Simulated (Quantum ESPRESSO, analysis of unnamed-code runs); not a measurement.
# GaN (F-43m):H_i (0), modes by finite differences (Quantum ESPRESSO)

Aim: the highest vibrational modes at H_i in GaN (F-43m), charge 0, from forces under small displacements. Model: a cell of 54 host atoms with 1 H put in.

Method: Quantum ESPRESSO plane-wave DFT, PBE, GBRV 1.5 PBE potentials; relaxation and finite-displacement force constants of a defect supercell, in Quantum ESPRESSO 7.5.

**1. The starting structure**

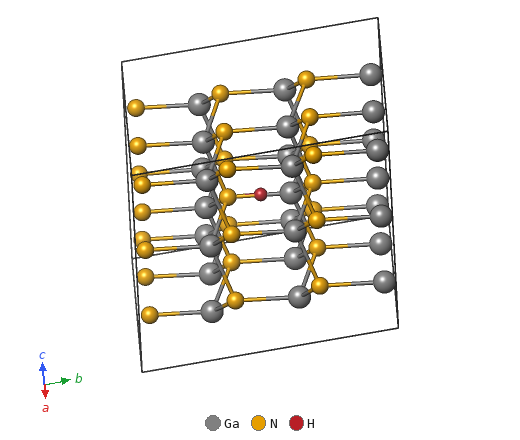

Start, viewed slightly off an axis; gallium grey, nitrogen orange, hydrogen red.

The cell holds 55 atoms: 27 Ga, 27 N and 1 H. Its edges and angles: a = 9.640 Å, b = 9.640 Å, c = 9.640 Å, α = 60.0°, β = 60.0°, γ = 60.0°. It derives from GaN. Nearest the centre at fractional (0.375, 0.542, 0.375): H55 at 0.03 Å, Ga33 at 0.96 Å, N28 at 0.99 Å, N34 at 2.44 Å, N16 at 2.45 Å, Ga45 at 2.46 Å, Ga29 at 2.46 Å, Ga27 at 2.48 Å.

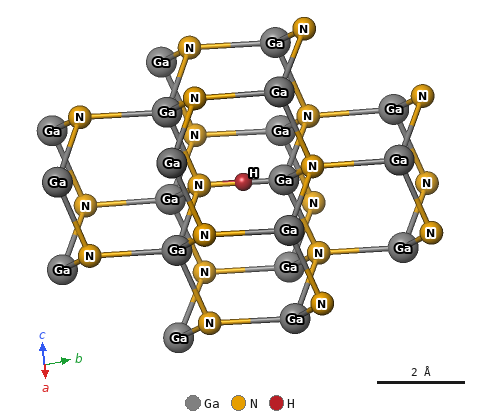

The atoms within 5 Å of the centre.

The host's cell was relaxed beforehand at this level; the supercell's shortest repeat is 9.6 Å, and it is sampled at the zone centre.

**2. Relaxation**

Harmonic modes want a structure without forces; the start is slightly displaced and has no symmetry.

pw.in reads:

```
&CONTROL
  calculation = 'relax'
  prefix = 'pwscf'
  outdir = './tmp'
  pseudo_dir = './pseudo'
  tprnfor = .true.
  disk_io = 'low'
  nstep = 90
  forc_conv_thr = 0.00047
  etot_conv_thr = 0.0001
/
&SYSTEM
  ibrav = 0
  A = 9.63996584
  nat = 55
  ntyp = 3
  ecutwfc = 45
  ecutrho = 360
  nbnd = 333
  occupations = 'smearing'
  smearing = 'fd'
  degauss = 0.00073499
  nspin = 2
  starting_magnetization(1) = 0.0263
  starting_magnetization(2) = 0.1
  starting_magnetization(3) = 0.5
  tot_magnetization = 1
  nosym = .true.
/
&ELECTRONS
  conv_thr = 6d-08
  electron_maxstep = 100
  mixing_beta = 0.3
/
&IONS
  ion_dynamics = 'bfgs'
/
ATOMIC_SPECIES
Ga    69.7230 ga_pbe_v1.4.uspp.F.UPF
N     14.0070 n_pbe_v1.2.uspp.F.UPF
H      1.0080 h_pbe_v1.4.uspp.F.UPF
CELL_PARAMETERS alat
   0.0000000000    0.7071067810    0.7071067810
   0.7071067810    0.0000000000    0.7071067810
   0.7071067810    0.7071067810    0.0000000000
ATOMIC_POSITIONS alat
Ga     0.0000019141    0.0004648547   -0.0004265646
N      0.1164653496    0.1171436524    0.1163081062
Ga     0.2357958451    0.2377876649   -0.0007658842
N      0.3525879178    0.3543155955    0.1184064542
Ga     0.4715685475    0.4699566918   -0.0000455165
N      0.5903375579    0.5871640232    0.1171390699
Ga     0.2327439157   -0.0020065492    0.2328364799
N      0.3531875835    0.1158789554    0.3539754838
Ga     0.4716484288    0.2354113916    0.2317861266
N      0.5884174327    0.3534779219    0.3537297018
Ga     0.7047258559    0.4706611260    0.2341796630
N      0.8236993425    0.5909064325    0.3522968487
Ga     0.4713539162    0.0013761302    0.4704964255
N      0.5890818401    0.1180230148    0.5893548967
Ga     0.7052005670    0.2358207362    0.4735188799
N      0.8225505198    0.3548906089    0.5894413683
Ga     0.9418108992    0.4745172130    0.4725906136
N      1.0587940514    0.5893715997    0.5901529925
Ga    -0.0002937492    0.2367648838    0.2355987579
N      0.1188893821    0.3557917634    0.3525020451
Ga     0.2360183485    0.4706836038    0.2359002928
N      0.3517060895    0.5883542447    0.3532481052
Ga     0.4728030171    0.7088887717    0.2336428218
N      0.5880191697    0.8259645072    0.3504531412
Ga     0.2349815578    0.2355508797    0.4733604637
N      0.3546261182    0.3530442392    0.5886821386
Ga     0.4710152111    0.4737751661    0.4707385044
N      0.5887831174    0.5898042872    0.5890677293
Ga     0.7067998023    0.7053732679    0.4713865930
N      0.8242676889    0.8267724317    0.5902718710
Ga     0.4713669526    0.2367422760    0.7065779364
N      0.5908927827    0.3535449886    0.8258656670
Ga     0.7050981225    0.4719439625    0.7044798980
N      0.8217908943    0.5887818781    0.8235576039
Ga     0.9430643111    0.7105996719    0.7058126013
N      1.0596893014    0.8252775242    0.8257250507
Ga    -0.0002744917    0.4710840885    0.4724975685
N      0.1186601179    0.5876472284    0.5891324429
Ga     0.2357571674    0.7054659796    0.4718088360
N      0.3522183912    0.8264704684    0.5895555677
Ga     0.4715434835    0.9418893881    0.4712199611
N      0.5861471134    1.0588996764    0.5898202376
Ga     0.2323901629    0.4727218622    0.7043898162
N      0.3547308923    0.5879400387    0.8261700385
Ga     0.4716082836    0.7047154318    0.7090504840
N      0.5914989790    0.8248555172    0.8245316914
Ga     0.7068580244    0.9412916827    0.7088162063
N      0.8241131593    1.0605805180    0.8237235244
Ga     0.4704303371    0.4694163521    0.9447650689
N      0.5890158871    0.5907586462    1.0606809048
Ga     0.7060262737    0.7065984515    0.9419373094
N      0.8249702957    0.8243739876    1.0601934866
Ga     0.9406639486    0.9415535712    0.9453827914
N      1.0596157177    1.0590199782    1.0611850587
H      0.6503711982    0.5280675918    0.6478569870
K_POINTS gamma
```

Run with:

```sh
$ OMP_NUM_THREADS=1 mpirun -n 4 pw.x -in pw.in > pw.out
```

Log:

```text
[shortened: banners, details of potentials and solvers, and blank lines are left out]
     gamma-point specific algorithms are used
     one sub-group per band group will be used
     scalapack distributed-memory algorithm (size of sub-group:  2*  2 procs)
     bravais-lattice index     =            0
     lattice parameter (alat)  =      18.2169  a.u.
     unit-cell volume          =    4274.7241 (a.u.)^3
     number of atoms/cell      =           55
     number of atomic types    =            3
     number of electrons       =       649.00 (up: 325.00, down: 324.00)
     number of Kohn-Sham states=          333
     kinetic-energy cutoff     =      45.0000  Ry
     charge density cutoff     =     360.0000  Ry
     scf convergence threshold =      6.0E-08
     mixing beta               =       0.3000
     number of iterations used =            8  plain     mixing
     energy convergence thresh.=      1.0E-04
     force convergence thresh. =      4.7E-04
     Exchange-correlation=  SLA  PW   PBX  PBC
                           (   1   4   3   4   0   0   0)
     nstep                     =           90
     crystal axes: (cart. coord. in units of alat)
               a(1) = (   0.000000   0.707107   0.707107 )
               a(2) = (   0.707107   0.000000   0.707107 )
               a(3) = (   0.707107   0.707107   0.000000 )
     PseudoPot. # 1 for Ga read from file:
     ga_pbe_v1.4.uspp.F.UPF
     Pseudo is Ultrasoft + core correction, Zval = 19.0
[...]
PseudoPot. # 2 for N  read from file:
     n_pbe_v1.2.uspp.F.UPF
     Pseudo is Ultrasoft + core correction, Zval =  5.0
     PseudoPot. # 3 for H  read from file:
     h_pbe_v1.4.uspp.F.UPF
     Pseudo is Ultrasoft, Zval =  1.0
     atomic species   valence    mass     pseudopotential
     Ga               19.00    69.72300     Ga( 1.00)
     N                 5.00    14.00700     N ( 1.00)
     H                 1.00     1.00800     H ( 1.00)
     Starting magnetic structure
     atomic species   magnetization
     Ga              0.026
     N               0.100
     H               0.500
     No symmetry found
     site n.     atom                  positions (alat units)
         1        Ga     tau(   1) = (   0.0000019   0.0004649  -0.0004266  )
         2        N      tau(   2) = (   0.1164653   0.1171437   0.1163081  )
         3        Ga     tau(   3) = (   0.2357958   0.2377877  -0.0007659  )
         4        N      tau(   4) = (   0.3525879   0.3543156   0.1184065  )
[...]
number of k points=     1  Fermi-Dirac smearing, width (Ry)=  0.0007
                       cart. coord. in units 2pi/alat
        k(    1) = (   0.0000000   0.0000000   0.0000000), wk =   1.0000000
     Dense  grid:   246405 G-vectors     FFT dimensions: ( 120, 120, 120)
     Smooth grid:    87056 G-vectors     FFT dimensions: (  80,  80,  80)
     Generating pointlists ...
     new r_m :   0.0399 (alat units)  0.7267 (a.u.) for type    1
     new r_m :   0.0434 (alat units)  0.7903 (a.u.) for type    2
     new r_m :   0.0399 (alat units)  0.7267 (a.u.) for type    3
     starting charge     621.9997, renormalised to     649.0000
     Self-consistent Calculation
     iteration #  1     ecut=    45.00 Ry     beta= 0.30
     total energy              =  -11730.39381228 Ry
     estimated scf accuracy    <     135.49833532 Ry
     total magnetization       =     1.00 Bohr mag/cell
     absolute magnetization    =     4.45 Bohr mag/cell
     iteration #  2     ecut=    45.00 Ry     beta= 0.30
     total energy              =  -11759.42901599 Ry
     estimated scf accuracy    <       1.47334451 Ry
     total magnetization       =     1.00 Bohr mag/cell
[...]
[... 147 further cycles ...]
[...]
iteration #  7     ecut=    45.00 Ry     beta= 0.30
     total energy              =  -11760.30903114 Ry
     estimated scf accuracy    <          1.4E-09 Ry
     total magnetization       =     1.00 Bohr mag/cell
     absolute magnetization    =     1.06 Bohr mag/cell
     iteration #  8     ecut=    45.00 Ry     beta= 0.30
     Magnetic moment per site  (integrated on atomic sphere of radius R)
     atom   1 (R=0.040)  charge= 10.1814  magn= -0.0001
     atom   2 (R=0.034)  charge=  0.6835  magn=  0.0031
     atom   3 (R=0.040)  charge= 10.1920  magn= -0.0001
     atom   4 (R=0.034)  charge=  0.6834  magn=  0.0031
[...]
End of self-consistent calculation
 ------ SPIN UP ------------
          k = 0.0000 0.0000 0.0000 ( 11038 PWs)   bands (ev):
   -83.3503 -83.0814 -83.0802 -82.3455 -82.3454 -82.3449 -82.3394 -82.3391
   -82.3390 -82.3139 -82.3136 -82.3129 -82.3036 -82.3023 -82.3015 -82.2974
   -82.2958 -82.2956 -82.2841 -82.2808 -82.2803 -82.2621 -82.2618 -82.2617
   -82.2615 -82.2607 -82.2605 -82.2462 -82.2458 -82.2457 -82.2456 -82.2449
[...]
------ SPIN DOWN ----------
          k = 0.0000 0.0000 0.0000 ( 11038 PWs)   bands (ev):
   -83.3409 -83.0771 -83.0759 -82.3447 -82.3446 -82.3442 -82.3384 -82.3382
   -82.3381 -82.3134 -82.3131 -82.3123 -82.3030 -82.3017 -82.3009 -82.2967
   -82.2952 -82.2949 -82.2835 -82.2801 -82.2796 -82.2612 -82.2609 -82.2608
   -82.2605 -82.2598 -82.2596 -82.2453 -82.2449 -82.2448 -82.2447 -82.2440
[...]
the spin up/dw Fermi energies are    12.6369   11.0995 ev
!    total energy              =  -11760.30903114 Ry
     estimated scf accuracy    <          7.3E-11 Ry
     smearing contrib. (-TS)   =       0.00000000 Ry
     internal energy E=F+TS    =  -11760.30903114 Ry
     The total energy is F=E-TS. E is the sum of the following terms:
     one-electron contribution =   -9211.37486070 Ry
     hartree contribution      =    4944.66101634 Ry
     xc contribution           =   -1460.85938669 Ry
     ewald contribution        =   -6032.73580008 Ry
     total magnetization       =     1.00 Bohr mag/cell
     absolute magnetization    =     1.06 Bohr mag/cell
     convergence has been achieved in   8 iterations
     Forces acting on atoms (cartesian axes, Ry/au):
     atom    1 type  1   force =     0.00002546    0.00006906    0.00008179
     atom    2 type  2   force =     0.00007626    0.00004862    0.00003527
     atom    3 type  1   force =     0.00036892   -0.00036970   -0.00038669
     atom    4 type  2   force =    -0.00018504   -0.00000673    0.00008076
[...]
Total force =     0.002088     Total SCF correction =     0.000094
     Energy error            =      1.5E-05 Ry
     Gradient error          =      5.7E-04 Ry/Bohr
     number of scf cycles    =  19
     number of bfgs steps    =  18
     energy             old  =  -11760.3090165542 Ry
     energy             new  =  -11760.3090311385 Ry
     CASE: energy            _new < energy            _old
     new trust radius        =       0.0022573718 bohr
     new conv_thr            =       0.0000000006 Ry
ATOMIC_POSITIONS (alat)
Ga              -0.0001793552       -0.0008887173        0.0002647897
N                0.1183427334        0.1165792042        0.1187284024
Ga               0.2398855479        0.2309397478        0.0015668416
N                0.3542395612        0.3524610136        0.1187531089
[...]
Generating pointlists ...
     Self-consistent Calculation
     iteration #  1     ecut=    45.00 Ry     beta= 0.30
     total energy              =  -11760.30903604 Ry
     estimated scf accuracy    <       0.00000528 Ry
     total magnetization       =     1.00 Bohr mag/cell
     absolute magnetization    =     1.06 Bohr mag/cell
     iteration #  2     ecut=    45.00 Ry     beta= 0.30
     total energy              =  -11760.30903653 Ry
     estimated scf accuracy    <       0.00000078 Ry
     total magnetization       =     1.00 Bohr mag/cell
[...]
iteration #  6     ecut=    45.00 Ry     beta= 0.30
     total energy              =  -11760.30903658 Ry
     estimated scf accuracy    <          1.1E-09 Ry
     total magnetization       =     1.00 Bohr mag/cell
     absolute magnetization    =     1.06 Bohr mag/cell
     iteration #  7     ecut=    45.00 Ry     beta= 0.30
     Magnetic moment per site  (integrated on atomic sphere of radius R)
     atom   1 (R=0.040)  charge= 10.1814  magn= -0.0001
     atom   2 (R=0.034)  charge=  0.6835  magn=  0.0031
     atom   3 (R=0.040)  charge= 10.1918  magn= -0.0001
     atom   4 (R=0.034)  charge=  0.6834  magn=  0.0031
[...]
End of self-consistent calculation
 ------ SPIN UP ------------
          k = 0.0000 0.0000 0.0000 ( 11038 PWs)   bands (ev):
   -83.3495 -83.0807 -83.0795 -82.3455 -82.3450 -82.3449 -82.3393 -82.3390
   -82.3389 -82.3140 -82.3132 -82.3130 -82.3034 -82.3017 -82.3013 -82.2973
   -82.2956 -82.2955 -82.2839 -82.2804 -82.2800 -82.2620 -82.2618 -82.2617
   -82.2614 -82.2606 -82.2605 -82.2461 -82.2458 -82.2457 -82.2456 -82.2448
[...]
------ SPIN DOWN ----------
          k = 0.0000 0.0000 0.0000 ( 11038 PWs)   bands (ev):
   -83.3401 -83.0764 -83.0752 -82.3447 -82.3443 -82.3442 -82.3384 -82.3381
   -82.3380 -82.3134 -82.3127 -82.3124 -82.3029 -82.3012 -82.3008 -82.2966
   -82.2949 -82.2948 -82.2832 -82.2798 -82.2794 -82.2610 -82.2609 -82.2607
   -82.2605 -82.2597 -82.2596 -82.2452 -82.2449 -82.2448 -82.2447 -82.2440
[...]
the spin up/dw Fermi energies are    12.6368   11.0994 ev
!    total energy              =  -11760.30903658 Ry
     estimated scf accuracy    <          4.1E-10 Ry
     smearing contrib. (-TS)   =       0.00000000 Ry
     internal energy E=F+TS    =  -11760.30903658 Ry
     The total energy is F=E-TS. E is the sum of the following terms:
     one-electron contribution =   -9211.46030789 Ry
     hartree contribution      =    4944.70456442 Ry
     xc contribution           =   -1460.85958177 Ry
     ewald contribution        =   -6032.69371134 Ry
     total magnetization       =     1.00 Bohr mag/cell
     absolute magnetization    =     1.06 Bohr mag/cell
     convergence has been achieved in   7 iterations
     Forces acting on atoms (cartesian axes, Ry/au):
     atom    1 type  1   force =     0.00002239    0.00008110    0.00007444
     atom    2 type  2   force =    -0.00002687    0.00015261   -0.00002137
     atom    3 type  1   force =     0.00010240   -0.00014143   -0.00024274
     atom    4 type  2   force =    -0.00020195    0.00003698   -0.00001025
[...]
Total force =     0.001346     Total SCF correction =     0.000112
     Energy error            =      5.4E-06 Ry
     Gradient error          =      3.1E-04 Ry/Bohr
     bfgs converged in  20 scf cycles and  19 bfgs steps
     (criteria: energy <  1.0E-04 Ry, force <  4.7E-04 Ry/Bohr)
     End of BFGS Geometry Optimization
     Final energy             =  -11760.3090365812 Ry
Begin final coordinates
ATOMIC_POSITIONS (alat)
Ga              -0.0001793552       -0.0008887173        0.0002647897
N                0.1183427334        0.1165792042        0.1187284024
Ga               0.2398855479        0.2309397478        0.0015668416
N                0.3542395612        0.3524610136        0.1187531089
[...]
End final coordinates
   JOB DONE.
```

The job ended after 29 min (4 MPI ranks of Arm Neoverse V1, shared host; peak memory 1.9 GiB; 2 h of CPU time).

Relaxation path:

| step | energy less that of the first step (eV) |
| --- | --- |
| 0 | 0.0000 |
| 1 | -7.0578 |
| 2 | -8.7685 |
| 3 | -9.3783 |
| 4 | -9.8403 |
| 5 | -10.0195 |
| 6 | -10.1249 |
| 7 | -10.1734 |
| 8 | -10.2158 |
| 9 | -10.2591 |
| 10 | -10.2901 |
| 11 | -10.2945 |
| 12 | -10.2957 |
| 13 | -10.2968 |
| 14 | -10.2975 |
| 15 | -10.2980 |
| 16 | -10.2985 |
| 17 | -10.2989 |
| 18 | -10.2991 |
| 19 | -10.2992 |

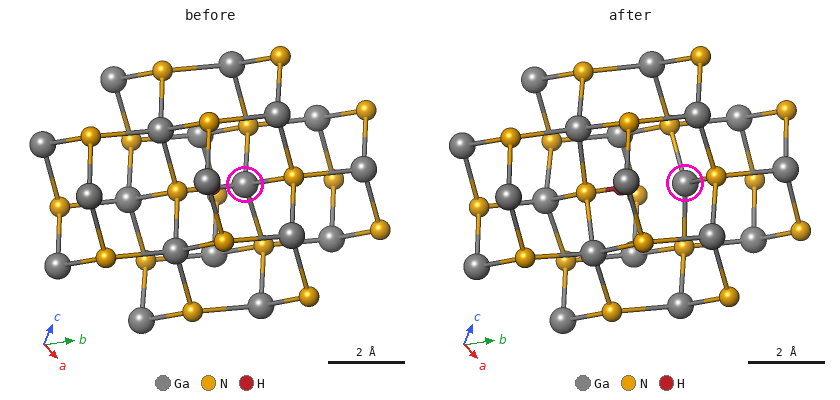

Before and after: the atoms that start within 5 Å of the centre. Ga33, which moves most, is ringed if it is among them. H lies hidden behind other atoms in this view.

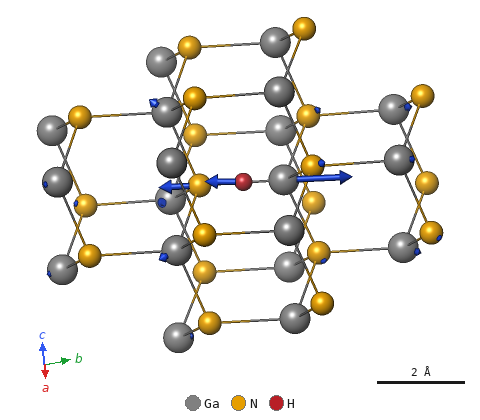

Displacements in the relaxation near the centre, exaggerated; the longest in the cell stands for 0.58 Å.

The atoms that moved most (Å):

| atom | dx | dy | dz | length |
| --- | --- | --- | --- | --- |
| Ga33 | 0.331 | -0.324 | 0.350 | 0.581 |
| H55 | -0.172 | 0.179 | -0.208 | 0.324 |
| N28 | -0.185 | 0.180 | -0.193 | 0.322 |
| Ga29 | 0.015 | 0.085 | -0.071 | 0.112 |
| Ga45 | -0.066 | 0.081 | -0.003 | 0.105 |
| Ga27 | -0.068 | -0.040 | -0.063 | 0.101 |
| Ga3 | 0.039 | -0.066 | 0.022 | 0.080 |
| Ga19 | 0.014 | -0.055 | 0.044 | 0.072 |

First to last step the energy falls by 10.299 eV; the largest move, 0.58 Å, is that of Ga33.

(Continued in part 2 of 2.)

[Logs are printed without paths, hosts, clocks, repeated set-up lines and the standing remarks that a program may print on its own settings, such as how far it seeks lower states.]

[Hosts, paths, dates, database ids (printed as entryN), source tags and the programs' standing remarks are cut or masked in the printed files.]
